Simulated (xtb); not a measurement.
CH₅FNSn: calculation of the molecule and its ions

The run: calculation of the molecule and its ions of CH₅FNSn, multiplicity 2, SMILES [CH3][Sn]([NH2])[F]. Method and program: GFN2-xTB (xtb 6.7.1).

The geometry was optimised with GFN2-xTB.

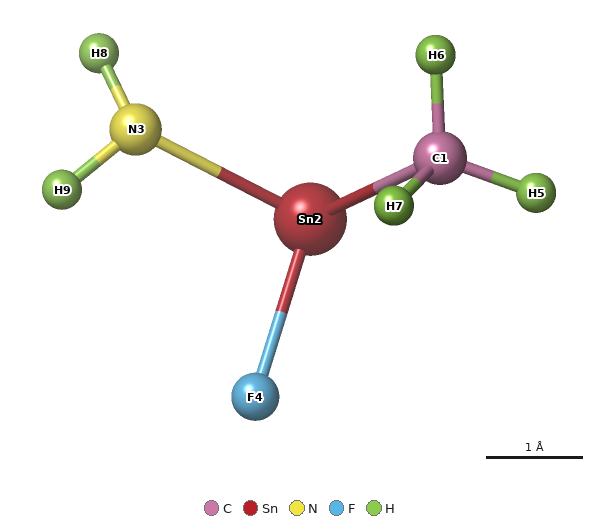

The input geometry (ball-and-stick view, seen at a tilt; atoms are numbered from 1 in the order of the input). Sticks mark near contacts.

## Input file (mol.xyz)
```
9

C     -0.328330     1.595097    -0.391391
Sn    -0.577442    -0.737291    -0.781888
N      0.088980    -1.490193     1.089326
F      1.244157    -1.050128    -1.714540
H     -0.696777     2.124256    -1.259920
H     -0.878841     1.832525     0.507834
H      0.739532     1.699537    -0.265619
H     -0.528498    -1.931259     1.759020
H      0.937218    -2.042545     1.057177
```

Run as:
```bash
xtb mol.xyz --gfn 2 --vipea --acc 100 -u 1 > xtb.out
```

## Output
```
* xtb version 6.7.1
   ID    Z sym.   atoms
    1    6 C      1
    2   50 Sn     2
    3    7 N      3
    4    9 F      4
    5    1 H      5-9

           -------------------------------------------------
          |                Calculation Setup                |
           -------------------------------------------------

          program call               : xtb mol.xyz --gfn 2 --vipea --acc 100 -u 1
          coordinate file            : mol.xyz
          omp threads                :                     1

           -------------------------------------------------
          |                 G F N 2 - x T B                 |
           -------------------------------------------------

      * Hamiltonian:
        H0-scaling (s, p, d)           1.850000    2.230000    2.230000
        zeta-weighting                 0.500000
      * Dispersion:
        s8                             2.700000
        a1                             0.520000
        a2                             5.000000
        s9                             5.000000
      * Repulsion:
        kExp                           1.500000    1.000000
        rExp                           1.000000
      * Coulomb:
        alpha                          2.000000
        third order                    shell-resolved
        anisotropic                    true
        a3                             3.000000
        a5                             4.000000
        cn-shift                       1.200000
        cn-exp                         4.000000
        max-rad                        5.000000

          ...................................................
          :                      SETUP                      :
          :.................................................:
          :  # basis functions                  27          :
          :  # atomic orbitals                  26          :
          :  # shells                           14          :
          :  # electrons                        25          :
          :  max. iterations                   250          :
          :  Hamiltonian                  GFN2-xTB          :
          :  restarted?                      false          :
          :  GBSA solvation                  false          :
          :  PC potential                    false          :
          :  electronic temp.          300.0000000     K    :
          :  accuracy                  100.0000000          :
          :  -> integral cutoff          0.2000000E+02      :
          :  -> integral neglect         0.1000000E-05      :
          :  -> SCF convergence          0.1000000E-03 Eh   :
          :  -> wf. convergence          0.1000000E-01 e    :
          :  Broyden damping             0.4000000          :
          :  net charge                          0          :
          :  unpaired electrons                  1          :
          ...................................................

 iter      E             dE          RMSdq      gap      omega  full diag
   1    -12.3086672 -0.123087E+02  0.192E+01    1.85       0.0  T
   2    -12.1965954  0.112072E+00  0.233E+01    6.39       1.0  T
   3    -14.2691065 -0.207251E+01  0.110E+01    6.66       1.0  T
   4    -14.3200655 -0.509590E-01  0.102E+01    6.89       1.0  T
   5    -14.3570993 -0.370338E-01  0.904E+00    6.81       1.0  T
   6    -14.3888468 -0.317475E-01  0.426E+00    4.48       1.0  T
   7    -14.4750385 -0.861916E-01  0.385E+00    4.76       1.0  T
   8    -14.4956211 -0.205826E-01  0.322E+00    4.88       1.0  T
   9    -14.5224841 -0.268630E-01  0.227E+00    5.39       1.0  T
  10    -14.5364644 -0.139803E-01  0.276E-01    5.34       1.0  T
  11    -14.5367985 -0.334033E-03  0.439E-01    5.42       1.0  T
  12    -14.5364712  0.327271E-03  0.201E-01    5.39       1.0  T
  13    -14.5368078 -0.336628E-03  0.135E-01    5.41       1.0  T
  14    -14.5368132 -0.539714E-05  0.732E-02    5.41       1.0  T
  15    -14.5368182 -0.501916E-05  0.347E-02    5.41       1.0  T

   *** convergence criteria satisfied after 15 iterations ***

         #    Occupation            Energy/Eh            Energy/eV
      -------------------------------------------------------------
         1        2.0000           -0.8190174             -22.2866
       ...           ...                  ...                  ...
         7        2.0000           -0.4823623             -13.1257
         8        2.0000           -0.4456547             -12.1269
         9        2.0000           -0.4284230             -11.6580
        10        2.0000           -0.4240866             -11.5400
        11        2.0000           -0.4185802             -11.3901
        12        2.0000           -0.4014440             -10.9238
        13        1.0000           -0.3646796              -9.9234 (HOMO)
        14                         -0.1659415              -4.5155 (LUMO)
        15                         -0.1510427              -4.1101
        16                         -0.1049492              -2.8558
        17                         -0.0630749              -1.7164
        18                         -0.0527118              -1.4344
       ...                                ...                  ...
        26                          0.4407282              11.9928
      -------------------------------------------------------------
                  HL-Gap            0.1987381 Eh            5.4079 eV
             Fermi-level           -0.3241862 Eh           -8.8216 eV

 SCC (total)                   0 d,  0 h,  0 min,  0.015 sec
 SCC setup                      ...        0 min,  0.000 sec (  1.103%)
 Dispersion                     ...        0 min,  0.000 sec (  0.502%)
 classical contributions        ...        0 min,  0.000 sec (  0.226%)
 integral evaluation            ...        0 min,  0.002 sec ( 11.756%)
 iterations                     ...        0 min,  0.009 sec ( 63.152%)
 molecular gradient             ...        0 min,  0.003 sec ( 21.441%)
 printout                       ...        0 min,  0.000 sec (  1.582%)

         :::::::::::::::::::::::::::::::::::::::::::::::::::::
         ::                     SUMMARY                     ::
         :::::::::::::::::::::::::::::::::::::::::::::::::::::
         :: total energy             -14.442681236009 Eh    ::
         :: gradient norm              0.000248772944 Eh/a0 ::
         :: HOMO-LUMO gap              5.407938048573 eV    ::
         ::.................................................::
         :: SCC energy               -14.536813791248 Eh    ::
         :: -> isotropic ES            0.030116360536 Eh    ::
         :: -> anisotropic ES          0.004131703269 Eh    ::
         :: -> anisotropic XC          0.006440441559 Eh    ::
         :: -> dispersion             -0.004313588462 Eh    ::
         :: repulsion energy           0.094132555239 Eh    ::
         :: add. restraining           0.000000000000 Eh    ::
         :: total charge               0.000000000000 e     ::
         :::::::::::::::::::::::::::::::::::::::::::::::::::::

           -------------------------------------------------
          |        vertical delta SCC IP calculation        |
           -------------------------------------------------

 iter      E             dE          RMSdq      gap      omega  full diag
   1    -14.0164854 -0.140165E+02  0.313E+00    1.00       0.0  T
   2    -13.9399425  0.765429E-01  0.424E+00    0.50       1.0  T
   3    -14.0416361 -0.101694E+00  0.296E+00    1.05       1.0  T
   4    -14.0503169 -0.868077E-02  0.246E+00    0.90       1.0  T
   5    -13.9975728  0.527440E-01  0.320E+00    1.21       1.0  T
   6    -14.0332778 -0.357050E-01  0.231E+00    1.12       1.0  T
   7    -14.0539745 -0.206967E-01  0.877E-01    0.97       1.0  T
   8    -14.0533945  0.579955E-03  0.120E+00    0.93       1.0  T
   9    -14.0554814 -0.208689E-02  0.270E-01    0.91       1.0  T
  10    -14.0557655 -0.284130E-03  0.171E-01    0.91       1.0  T
  11    -14.0558746 -0.109087E-03  0.976E-02    0.90       1.0  T
  12    -14.0559105 -0.359076E-04  0.343E-02    0.90       1.0  T
  13    -14.0559178 -0.722835E-05  0.604E-03    0.90       5.5  T
     SCC iter.                  ...        0 min,  0.006 sec
     gradient                   ...        0 min,  0.003 sec
------------------------------------------------------------------------
empirical IP shift (eV):    4.8455
delta SCC IP (eV):    8.2405
------------------------------------------------------------------------
           -------------------------------------------------
          |        vertical delta SCC EA calculation        |
           -------------------------------------------------

 iter      E             dE          RMSdq      gap      omega  full diag
   1    -14.6590049 -0.146590E+02  0.596E+00    5.85       0.0  T
   2    -14.7714859 -0.112481E+00  0.710E+00    5.01       1.0  T
   3    -14.7757622 -0.427633E-02  0.557E+00    5.07       1.0  T
   4    -14.7833054 -0.754319E-02  0.312E+00    4.98       1.0  T
   5    -14.7713510  0.119543E-01  0.313E+00    5.39       1.0  T
   6    -14.7847904 -0.134393E-01  0.629E-01    4.92       1.0  T
   7    -14.7849084 -0.118050E-03  0.421E-01    4.91       1.0  T
   8    -14.7848955  0.128870E-04  0.132E-01    4.94       1.0  T
   9    -14.7849131 -0.175812E-04  0.380E-02    4.92       1.0  T
  10    -14.7849137 -0.590809E-06  0.439E-03    4.93       7.6  T
     SCC iter.                  ...        0 min,  0.006 sec
     gradient                   ...        0 min,  0.003 sec
------------------------------------------------------------------------
empirical EA shift (eV):    4.8455
delta SCC EA (eV):    1.9055
------------------------------------------------------------------------
           -------------------------------------------------
          |                Property Printout                |
           -------------------------------------------------

    * Orbital Energies and Occupations

         #    Occupation            Energy/Eh            Energy/eV
      -------------------------------------------------------------
         1        2.0000           -0.5645479             -15.3621
         2        2.0000           -0.4916852             -13.3794
         3        2.0000           -0.3764857             -10.2447
         4        2.0000           -0.3625657              -9.8659
         5        2.0000           -0.2960249              -8.0552
         6        2.0000           -0.2697431              -7.3401
         7        2.0000           -0.2626238              -7.1464
         8        2.0000           -0.2341012              -6.3702
         9        2.0000           -0.2236111              -6.0848
        10        2.0000           -0.2209955              -6.0136
        11        2.0000           -0.2067385              -5.6256
        12        2.0000           -0.1682166              -4.5774
        13        2.0000           -0.1311226              -3.5680 (HOMO)
        14                          0.0499487               1.3592 (LUMO)
        15                          0.0711641               1.9365
        16                          0.1077412               2.9318
        17                          0.1836486               4.9973
        18                          0.1981143               5.3910
        19                          0.2062537               5.6124
        20                          0.2878963               7.8341
        21                          0.3574286               9.7261
        22                          0.4238920              11.5347
        23                          0.4427487              12.0478
        24                          0.4762290              12.9588
       ...                                ...                  ...
        26                          0.6691317              18.2080
      -------------------------------------------------------------
                  HL-Gap            0.1810713 Eh            4.9272 eV
             Fermi-level           -0.0405869 Eh           -1.1044 eV

     #   Z          covCN         q      C6AA      α(0)
     1   6 C        3.569    -0.208    25.577     7.360
     2  50 Sn       2.301     0.210   423.785    42.638
     3   7 N        2.533    -0.501    33.387     8.581
     4   9 F        0.694    -0.495    14.796     4.542
     5   1 H        0.925    -0.063     4.429     3.291
     6   1 H        0.926    -0.055     4.220     3.213
     7   1 H        0.926    -0.028     3.588     2.962
     8   1 H        0.860     0.056     2.259     2.354
     9   1 H        0.861     0.084     1.953     2.189

 Mol. C6AA /au·bohr⁶  :       1901.993607
 Mol. C8AA /au·bohr⁸  :     107787.352158
 Mol. α(0) /au        :         77.129078

Wiberg/Mayer (AO) data.
largest (>0.10) Wiberg bond orders for each atom

 ---------------------------------------------------------------------------
     #   Z sym  total        # sym  WBO       # sym  WBO       # sym  WBO
 ---------------------------------------------------------------------------
     1   6 C    3.854 --     6 H    0.992     5 H    0.992     7 H    0.992
                             2 Sn   0.844
     2  50 Sn   2.680 --     3 N    0.956     4 F    0.860     1 C    0.844
     3   7 N    2.971 --     8 H    0.991     9 H    0.987     2 Sn   0.956
     4   9 F    0.890 --     2 Sn   0.860
     5   1 H    0.996 --     1 C    0.992
     6   1 H    0.997 --     1 C    0.992
     7   1 H    0.999 --     1 C    0.992
     8   1 H    0.997 --     3 N    0.991
     9   1 H    0.993 --     3 N    0.987
 ---------------------------------------------------------------------------

Topologies differ in total number of bonds
Writing topology from bond orders to xtbtopo.mol

molecular dipole:
                 x           y           z       tot (Debye)
 q only:       -1.120       0.413       0.881
   full:       -1.290       0.527       1.184       4.648
molecular quadrupole (traceless):
                xx          xy          yy          xz          yz          zz
 q only:        4.326       5.119      -2.864       5.790      -0.370      -1.462
  q+dip:        3.694       4.916      -0.729       6.057      -2.791      -2.964
   full:        3.318       4.685      -0.426       5.823      -3.437      -2.892

           -------------------------------------------------
          | TOTAL ENERGY              -14.690776690118 Eh   |
          | GRADIENT NORM               0.046406125743 Eh/α |
          | HOMO-LUMO GAP               4.927200702946 eV   |
           -------------------------------------------------

------------------------------------------------------------------------
------------------------------------------------------------------------
 total:
 *  cpu-time:     0 d,  0 h,  0 min,  0.058 sec
 * ratio c/w:     0.958 speedup
 SCF:
 *  cpu-time:     0 d,  0 h,  0 min,  0.036 sec
 * ratio c/w:     0.949 speedup
```

## Standard error
```
normal termination of xtb
```

## Results in brief

| quantity | value |
| --- | --- |
| outcome | converged |
| electrons treated | 25 |
| total energy | −14.442681 hartree |
| dispersion energy | −0.004314 hartree |
| basis functions | 27 |
| hardware | 1 thread of Intel Xeon @ 2.50GHz (Skylake/Cascade Lake), 189 GiB of memory available, shared host |
| peak memory | 0.071 GiB |

Settings chosen away from the usual ones: method = gfn2-xtb; task = vipea; x = {"accuracy": 100}; geo = {"prev": "A"}. These settings are looser than, or depart from, a standard set-up, so the numbers are not reference values for this system. The record of the run, not the program, notes: no spin polarisation: high-spin states lie too high.
